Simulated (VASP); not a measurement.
# Ag(110): what the settings do to the work function, part 3 of 5

Aim: find which settings matter for a slab model of Ag(110), and what they cost.

VASP 6.6.1, plane waves and PAW; the level of theory is named at each step.

So far, highest filled level below the vacuum (eV): step 2 (the base run) 4.22; step 3 (another mesh, mesh points along a 3, k-mesh 3×3×1) 4.17.

## Step 7: Another vacuum, vacuum width 5

Level of this step: PBEsol; plane waves and PAW (Ag) (VASP).

Too little vacuum lets the faces of neighbouring images overlap, and too much only costs plane waves.

INCAR

```
SYSTEM = Ag
PREC = Normal
ENCUT = 350
EDIFF = 1E-06
NELM = 120
ISMEAR = 1
SIGMA = 0.1
LREAL = .FALSE.
ALGO = Normal
GGA = PS
NBANDS = 47
LORBIT = 11
LWAVE = .FALSE.
LCHARG = .FALSE.
KPAR = 4
IDIPOL = 3
LDIPOL = .TRUE.
DIPOL = 0.5 0.5 0.5
LVHAR = .TRUE.
LVACPOTAV = .TRUE.
```

POSCAR

```
Ag
1.0
    4.0900000000      0.0000000000      0.0000000000
    0.0000000000      2.8920667351      0.0000000000
    0.0000000000      0.0000000000     13.6762002052
Ag
7
Direct
    0.0000000000      0.0000000000      0.1827993129
    0.5000000000      0.5000000000      0.2885328752
    0.0000000000      0.0000000000      0.3942664376
    0.5000000000      0.5000000000      0.5000000000
    0.0000000000      0.0000000000      0.6057335624
    0.5000000000      0.5000000000      0.7114671248
    0.0000000000      0.0000000000      0.8172006871
```

KPOINTS

```
Automatic mesh
0
Gamma
6 9 1
0 0 0
```

Potentials, in the order of the species: Ag (PBE family, release 64).

Command:

```
$ mpirun -np 4 vasp_std
```

Output:

```text
[... set-up lines as in an earlier step ...]
 entering main loop
       N       E                     dE             d eps       ncg     rms          rms(c)
DAV:   1     0.407319199001E+03    0.40732E+03   -0.31170E+04  1896   0.114E+03
DAV:   2    -0.129093589812E+02   -0.42023E+03   -0.39789E+03  1999   0.290E+02
DAV:   3    -0.233591820544E+02   -0.10450E+02   -0.10344E+02  2120   0.494E+01
DAV:   4    -0.234411353906E+02   -0.81953E-01   -0.81940E-01  2111   0.433E+00
DAV:   5    -0.234424284189E+02   -0.12930E-02   -0.12929E-02  2105   0.537E-01    0.129E+01
DAV:   6    -0.214001842022E+02    0.20422E+01   -0.73569E+00  1957   0.169E+01    0.792E+00
DAV:   7    -0.213273594894E+02    0.72825E-01   -0.16632E-01  1999   0.246E+00    0.426E+00
DAV:   8    -0.213092363391E+02    0.18123E-01   -0.39981E-02  1985   0.302E+00    0.609E-01
DAV:   9    -0.213070009033E+02    0.22354E-02   -0.92863E-03  2071   0.154E+00    0.147E-01
DAV:  10    -0.213077148622E+02   -0.71396E-03   -0.16520E-03  1943   0.349E-01    0.494E-02
DAV:  11    -0.213080024592E+02   -0.28760E-03   -0.22067E-04  2028   0.157E-01    0.369E-02
DAV:  12    -0.213084115805E+02   -0.40912E-03   -0.32735E-04  1943   0.711E-02    0.169E-02
DAV:  13    -0.213084462942E+02   -0.34714E-04   -0.39143E-05  1992   0.755E-02    0.854E-03
DAV:  14    -0.213084761538E+02   -0.29860E-04   -0.37745E-05  1922   0.318E-02    0.301E-03
DAV:  15    -0.213084784167E+02   -0.22629E-05   -0.25643E-06  1507   0.108E-02    0.194E-03
DAV:  16    -0.213084789588E+02   -0.54212E-06   -0.50768E-07  1265   0.282E-03
 -----------------------------------------------------------------------------
|                                                                             |
|           W    W    AA    RRRRR   N    N  II  N    N   GGGG   !!!           |
|           W    W   A  A   R    R  NN   N  II  NN   N  G    G  !!!           |
|           W    W  A    A  R    R  N N  N  II  N N  N  G       !!!           |
|           W WW W  AAAAAA  RRRRR   N  N N  II  N  N N  G  GGG   !            |
|           WW  WW  A    A  R   R   N   NN  II  N   NN  G    G                |
|           W    W  A    A  R    R  N    N  II  N    N   GGGG   !!!           |
|                                                                             |
|     The minimum charge density times volume of the cell along the axis      |
|     of the dipole correction is larger 1E-1, which could mean that your     |
|     workfunction is not accurate as there is no field free region in        |
|     your cell. Please consider either increasing the size of your cell      |
|     along the dipole correction (vacuum dimension) or perhaps               |
|     increasing the precision of your calculation.                           |
|                                                                             |
 -----------------------------------------------------------------------------

 [... a notice as in an earlier step ...]

   1 F= -.21308479E+02 E0= -.21308053E+02  d E =-.127852E-02
 -----------------------------------------------------------------------------
|                                                                             |
|           W    W    AA    RRRRR   N    N  II  N    N   GGGG   !!!           |
|           W    W   A  A   R    R  NN   N  II  NN   N  G    G  !!!           |
|           W    W  A    A  R    R  N N  N  II  N N  N  G       !!!           |
|           W WW W  AAAAAA  RRRRR   N  N N  II  N  N N  G  GGG   !            |
|           WW  WW  A    A  R   R   N   NN  II  N   NN  G    G                |
|           W    W  A    A  R    R  N    N  II  N    N   GGGG   !!!           |
|                                                                             |
|     The minimum charge density times volume of the cell along the axis      |
|     of the dipole correction is larger 1E-1, which could mean that your     |
|     workfunction is not accurate as there is no field free region in        |
|     your cell. Please consider either increasing the size of your cell      |
|     along the dipole correction (vacuum dimension) or perhaps               |
|     increasing the precision of your calculation.                           |
|                                                                             |
 -----------------------------------------------------------------------------

 [... a notice as in an earlier step ...]
```

Wall time 25 s (4 MPI ranks of AMD EPYC 7571, shared host); peak memory 0.63 GiB.

OUTCAR, selected parts (step 7):

```text
   ENCUT  =  350.0 eV  25.72 Ry    5.07 a.u.   6.24  4.41 20.86*2*pi/ulx,y,z

   NELECT =      77.0000    total number of electrons

 dipolmoment           0.000000      0.000000      0.000000 electrons x Angstroem

 E-fermi :   4.9662

 k-point     1 :       0.0000    0.0000    0.0000
  band No.  band energies     occupation
    ...
     35       2.0643      2.00000
     36       2.1572      2.00000
     37       2.1697      2.00000
     38       2.2742      2.00000
     39       3.8278      2.00000
     40       5.0911     -0.07075
     41       7.2043      0.00000
     42       8.2233      0.00000
     43       8.8653      0.00000
     44       9.3001      0.00000
    ...

  Total       -4.2607170     -5.2328824     -3.1421356      0.0000000      0.0000000      0.0000000
  in kB      -42.1984216    -51.8268118    -31.1199175      0.0000000      0.0000000      0.0000000
  external PRESSURE =     -41.7150503 kB  Pullay stress =       0.0000000 kB

 POSITION                                       TOTAL-FORCE (eV/Angst)
 -----------------------------------------------------------------------------------
      0.00000      0.00000      2.50000         0.000000      0.000000      0.486824
      2.04500      1.44603      3.94603         0.000000      0.000000     -0.195193
      0.00000      0.00000      5.39207         0.000000      0.000000     -0.028254
      2.04500      1.44603      6.83810         0.000000      0.000000      0.000000
      0.00000      0.00000      8.28413         0.000000      0.000000      0.028254
      2.04500      1.44603      9.73017        -0.000000      0.000000      0.195193
      0.00000      0.00000     11.17620         0.000000     -0.000000     -0.486824
 -----------------------------------------------------------------------------------
    total drift:                               -0.000000      0.000000      0.000000

  FREE ENERGIE OF THE ION-ELECTRON SYSTEM (eV)
  ---------------------------------------------------
  free  energy   TOTEN  =       -21.3084789588 eV

  energy  without entropy=      -21.3072004401  energy(sigma->0) =      -21.30805279

[... 3 parts as in an earlier step ...]

[... 13 further parts left out ...]
```

This step gave:

* electronic cycles: 16
* free energy (TOTEN): -21.31 eV
* energy at zero smearing: -21.31 eV
* Fermi energy: 4.966 eV

Force by atom:

```csv
atom,x (eV/Å),y (eV/Å),z (eV/Å),size
Ag1,0.000,0.000,0.487,0.487
Ag2,0.000,0.000,-0.195,0.195
Ag3,0.000,0.000,-0.028,0.028
Ag4,0.000,0.000,0.000,0.000
Ag5,0.000,0.000,0.028,0.028
Ag6,0.000,0.000,0.195,0.195
Ag7,0.000,0.000,-0.487,0.487
```

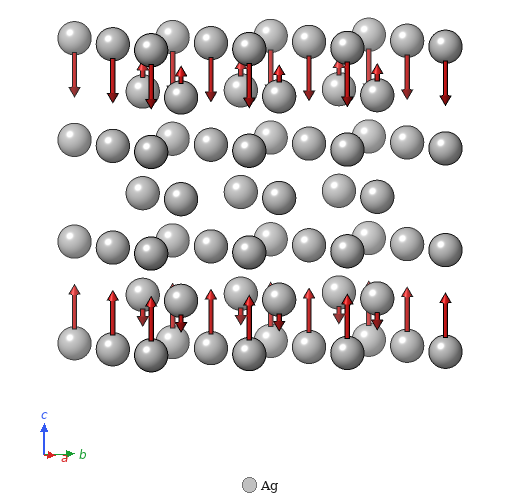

Force as arrows, the longest 0.487 eV/Å. 2×3×1 cells are drawn. Some periodic images of atoms are drawn too.

The program found no flat vacuum in this gap and printed no vacuum level, so no level below the vacuum can be given.

## Step 8: Another vacuum, vacuum width 8

INCAR is that of step 7.

POSCAR

```
Ag
1.0
    4.0900000000      0.0000000000      0.0000000000
    0.0000000000      2.8920667351      0.0000000000
    0.0000000000      0.0000000000     16.6762002052
Ag
7
Direct
    0.0000000000      0.0000000000      0.2398627955
    0.5000000000      0.5000000000      0.3265751970
    0.0000000000      0.0000000000      0.4132875985
    0.5000000000      0.5000000000      0.5000000000
    0.0000000000      0.0000000000      0.5867124015
    0.5000000000      0.5000000000      0.6734248030
    0.0000000000      0.0000000000      0.7601372045
```

KPOINTS is that of step 7.

Command:

```
$ mpirun -np 4 vasp_std
```

Output:

```text
[... set-up lines as in an earlier step ...]
 entering main loop
       N       E                     dE             d eps       ncg     rms          rms(c)
DAV:   1     0.405669580846E+03    0.40567E+03   -0.30791E+04  1896   0.111E+03
DAV:   2    -0.118471116940E+02   -0.41752E+03   -0.39777E+03  2029   0.282E+02
DAV:   3    -0.233770697442E+02   -0.11530E+02   -0.11370E+02  2104   0.486E+01
DAV:   4    -0.235048103642E+02   -0.12774E+00   -0.12769E+00  2134   0.515E+00
[...]
DAV:  16    -0.213676548243E+02   -0.53217E-05   -0.10499E-06  1323   0.554E-03    0.119E-03
DAV:  17    -0.213676561647E+02   -0.13404E-05   -0.23564E-07  1295   0.240E-03    0.733E-04
DAV:  18    -0.213676565359E+02   -0.37122E-06   -0.12752E-07  1242   0.195E-03
 [... a notice as in an earlier step ...]

   1 F= -.21367657E+02 E0= -.21366900E+02  d E =-.227044E-02
```

The job ended after 34 s (4 MPI ranks; peak memory 0.72 GiB).

Parts of OUTCAR (step 8):

```text
  Total       -4.3878855     -5.2021193     -3.6631996     -0.0000000      0.0000000      0.0000000
  in kB      -35.6399554    -42.2534499    -29.7538008     -0.0000000      0.0000000      0.0000000
  external PRESSURE =     -35.8824020 kB  Pullay stress =       0.0000000 kB

 POSITION                                       TOTAL-FORCE (eV/Angst)
 -----------------------------------------------------------------------------------
      0.00000      0.00000      4.00000         0.000000      0.000000      0.483142
      2.04500      1.44603      5.44603        -0.000000     -0.000000     -0.197679
      0.00000      0.00000      6.89207         0.000000     -0.000000     -0.015549
      2.04500      1.44603      8.33810         0.000000     -0.000000     -0.000000
      0.00000      0.00000      9.78413         0.000000     -0.000000      0.015549
      2.04500      1.44603     11.23017        -0.000000     -0.000000      0.197679
      0.00000      0.00000     12.67620        -0.000000     -0.000000     -0.483142
 -----------------------------------------------------------------------------------
    total drift:                               -0.000000      0.000000     -0.000000

  FREE ENERGIE OF THE ION-ELECTRON SYSTEM (eV)
  ---------------------------------------------------
  free  energy   TOTEN  =       -21.3676565359 eV

  energy  without entropy=      -21.3653860922  energy(sigma->0) =      -21.36689972

[... 1 part as in an earlier step ...]

[... 2 further parts left out ...]
[key lines of the parts left out:]
E-fermi :   3.3376
```

Against the base run its depth below the vacuum changes by -0.06 eV and the energy by +1.0 meV an atom.

## Step 9: Another vacuum, vacuum width 24

INCAR is that of step 8.

POSCAR

```
Ag
1.0
    4.0900000000      0.0000000000      0.0000000000
    0.0000000000      2.8920667351      0.0000000000
    0.0000000000      0.0000000000     32.6762002052
Ag
7
Direct
    0.0000000000      0.0000000000      0.3672397624
    0.5000000000      0.5000000000      0.4114931749
    0.0000000000      0.0000000000      0.4557465875
    0.5000000000      0.5000000000      0.5000000000
    0.0000000000      0.0000000000      0.5442534125
    0.5000000000      0.5000000000      0.5885068251
    0.0000000000      0.0000000000      0.6327602376
```

KPOINTS is that of step 8.

Command:

```
$ mpirun -np 4 vasp_std
```

Output:

```text
[... set-up lines as in an earlier step ...]
 entering main loop
       N       E                     dE             d eps       ncg     rms          rms(c)
DAV:   1     0.409171539092E+03    0.40917E+03   -0.27799E+04  1944   0.997E+02
DAV:   2    -0.693022612967E+01   -0.41610E+03   -0.39389E+03  2249   0.250E+02
DAV:   3    -0.232816736985E+02   -0.16351E+02   -0.16084E+02  2112   0.502E+01
DAV:   4    -0.235103192064E+02   -0.22865E+00   -0.22855E+00  2218   0.625E+00
[...]
DAV:  22    -0.213758848414E+02   -0.18622E-05   -0.38275E-08  1235   0.964E-04    0.141E-04
DAV:  23    -0.213758859115E+02   -0.10701E-05   -0.24954E-08  1200   0.753E-04    0.429E-05
DAV:  24    -0.213758861186E+02   -0.20709E-06   -0.31017E-09  1192   0.253E-04
 [... a notice as in an earlier step ...]

   1 F= -.21375886E+02 E0= -.21375139E+02  d E =-.224154E-02
```

The job ended after 82 s (4 MPI ranks; peak memory 1.1 GiB; 5.4 min of CPU time).

From OUTCAR (step 9):

```text
  Total       -4.4038007     -5.2072812     -3.7139612      0.0000000      0.0000000      0.0000000
  in kB      -18.2547158    -21.5853176    -15.3951801      0.0000000      0.0000000      0.0000000
  external PRESSURE =     -18.4117378 kB  Pullay stress =       0.0000000 kB

 POSITION                                       TOTAL-FORCE (eV/Angst)
 -----------------------------------------------------------------------------------
      0.00000      0.00000     12.00000        -0.000000      0.000000      0.478765
      2.04500      1.44603     13.44603         0.000000      0.000000     -0.198823
      0.00000      0.00000     14.89207        -0.000000      0.000000     -0.012705
      2.04500      1.44603     16.33810        -0.000000      0.000000     -0.000000
      0.00000      0.00000     17.78413        -0.000000      0.000000      0.012705
      2.04500      1.44603     19.23017        -0.000000      0.000000      0.198823
      0.00000      0.00000     20.67620        -0.000000      0.000000     -0.478765
 -----------------------------------------------------------------------------------
    total drift:                               -0.000000      0.000000      0.000000

  FREE ENERGIE OF THE ION-ELECTRON SYSTEM (eV)
  ---------------------------------------------------
  free  energy   TOTEN  =       -21.3758861186 eV

  energy  without entropy=      -21.3736445790  energy(sigma->0) =      -21.37513894

[... 1 part as in an earlier step ...]

[... 2 further parts left out ...]
[key lines of the parts left out:]
E-fermi :  -0.3687
```

Against the base run its depth below the vacuum changes by +0.00 eV and the energy by -0.1 meV an atom.

## Step 10: Comparing the runs

Times are for 4 MPI ranks of AMD EPYC 7571, shared host. The runs compared:

```csv
no.,vacuum width,electronic cycles,free energy (TOTEN) (eV),pressure (GPa),time,memory (GiB)
1,5,16,-21.31,-4.172,25 s,0.63
2,8,18,-21.37,-3.588,34 s,0.72
3,24,24,-21.38,-1.841,82 s,1.1
```

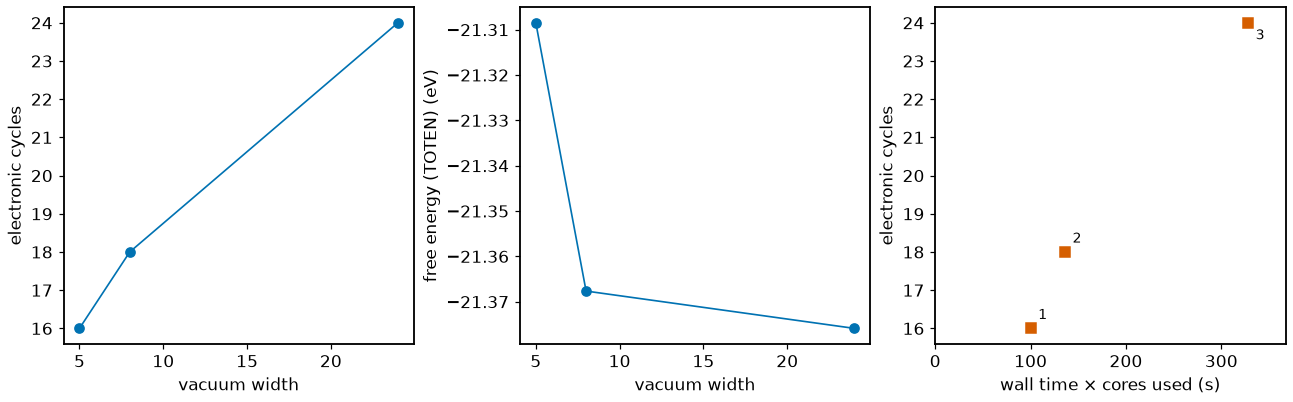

The series as plots; the last panel sets the first result against cost, with the runs numbered as in the table.

## Step 11: A lower cutoff, ENCUT 210

A lower cutoff is cheaper, and the test is whether a potential difference survives it better than the total energy.

INCAR, as its differences from that of step 9:

```diff
@@ -2,3 +2,3 @@
 PREC = Normal
-ENCUT = 350
+ENCUT = 210
 EDIFF = 1E-06
```

POSCAR

```
Ag
1.0
    4.0900000000      0.0000000000      0.0000000000
    0.0000000000      2.8920667351      0.0000000000
    0.0000000000      0.0000000000     26.6762002052
Ag
7
Direct
    0.0000000000      0.0000000000      0.3373793843
    0.5000000000      0.5000000000      0.3915862562
    0.0000000000      0.0000000000      0.4457931281
    0.5000000000      0.5000000000      0.5000000000
    0.0000000000      0.0000000000      0.5542068719
    0.5000000000      0.5000000000      0.6084137438
    0.0000000000      0.0000000000      0.6626206157
```

KPOINTS is that of step 9.

Command:

```
$ mpirun -np 4 vasp_std
```

Output:

```text
[... set-up lines as in an earlier step ...]
 entering main loop
       N       E                     dE             d eps       ncg     rms          rms(c)
DAV:   1     0.244416022476E+03    0.24442E+03   -0.23272E+04  2396   0.689E+02
DAV:   2    -0.160939782208E+02   -0.26051E+03   -0.24857E+03  2134   0.196E+02
DAV:   3    -0.234746173564E+02   -0.73806E+01   -0.72855E+01  2112   0.316E+01
DAV:   4    -0.235710267553E+02   -0.96409E-01   -0.96377E-01  2209   0.378E+00
[...]
DAV:  18    -0.208520792510E+02   -0.34347E-05   -0.15687E-07  1251   0.208E-03    0.398E-04
DAV:  19    -0.208520807849E+02   -0.15339E-05   -0.89414E-08  1214   0.182E-03    0.203E-04
DAV:  20    -0.208520814334E+02   -0.64857E-06   -0.37727E-08  1235   0.962E-04
 [... a notice as in an earlier step ...]

   1 F= -.20852081E+02 E0= -.20851482E+02  d E =-.179728E-02
 [... a notice as in an earlier step ...]
```

It took 27 s on 4 MPI ranks; peak memory 0.58 GiB; 97 s of CPU time.

OUTCAR, selected parts (step 11):

```text
  Total      -30.1659354    -31.1625450    -29.2959757      0.0000000      0.0000000      0.0000000
  in kB     -153.1693231   -158.2296670   -148.7520510      0.0000000      0.0000000      0.0000000
  external PRESSURE =    -153.3836804 kB  Pullay stress =       0.0000000 kB

 POSITION                                       TOTAL-FORCE (eV/Angst)
 -----------------------------------------------------------------------------------
      0.00000      0.00000      9.00000         0.000000      0.000000      0.546503
      2.04500      1.44603     10.44603        -0.000000      0.000000     -0.034744
      0.00000      0.00000     11.89207        -0.000000     -0.000000      0.035910
      2.04500      1.44603     13.33810        -0.000000      0.000000      0.000000
      0.00000      0.00000     14.78413        -0.000000      0.000000     -0.035910
      2.04500      1.44603     16.23017        -0.000000     -0.000000      0.034744
      0.00000      0.00000     17.67620         0.000000      0.000000     -0.546503
 -----------------------------------------------------------------------------------
    total drift:                                0.000000     -0.000000      0.000000

  FREE ENERGIE OF THE ION-ELECTRON SYSTEM (eV)
  ---------------------------------------------------
  free  energy   TOTEN  =       -20.8520814334 eV

  energy  without entropy=      -20.8502841541  energy(sigma->0) =      -20.85148234

[... 1 part as in an earlier step ...]

[... 2 further parts left out ...]
[key lines of the parts left out:]
E-fermi :   0.4888
```

This step gave:

| Quantity | Value |
| --- | --- |
| electronic cycles | 20 |
| free energy (TOTEN) | -20.85 eV |
| energy at zero smearing | -20.85 eV |
| Fermi energy | 0.4888 eV |
| highest filled level below the vacuum | 4.249 eV |

Against the base run its depth below the vacuum changes by +0.03 eV and the energy by +74.7 meV an atom. The program printed no vacuum level, so the number is read from the planar average a third of the way across the gap.

(Continued in part 4 of 5.)

[Lines on the potential files, build, host, timing and source positions are cut from VASP's logs without a mark.]

[Logs are printed without paths, hosts, clocks, repeated set-up lines and the standing remarks that a program may print on its own settings, such as how far it seeks lower states.]

[Hosts, paths, dates, database ids (printed as entryN), source tags and the programs' standing remarks are cut or masked in the printed files.]

[Runs that stopped without an error message from VASP are left out.]

[In band tables of VASP the shares of atoms and orbitals are scaled to a sum of 1 inside the atoms' spheres.]
